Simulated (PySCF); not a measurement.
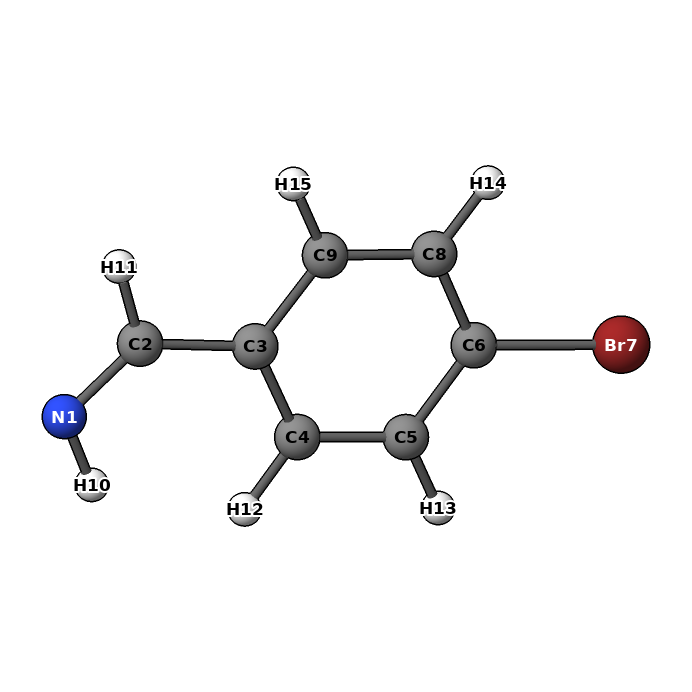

The questions are on isotropic NMR shieldings of the H atoms. Computed geometry: PBE0-D3(BJ)/def2-SVP optimisation. No frequency run is at hand to confirm it as a minimum. Level of theory: GIAO PBE0/pcSseg-1 NMR shielding, non-relativistic, IEF-PCM chloroform (PySCF 2.14.0).

Give the isotropic NMR shieldings of the H atoms atom by atom.

```csv
atom,σ (ppm)
H10,20.40
H11,23.01
H12,23.31
H13,23.39
H14,23.41
H15,23.68
```

Time and hardware: the PBE0/pcSseg-1 NMR shielding run behind this (15 atoms in its input) took 64 s of wall time on one thread (processor not recorded).
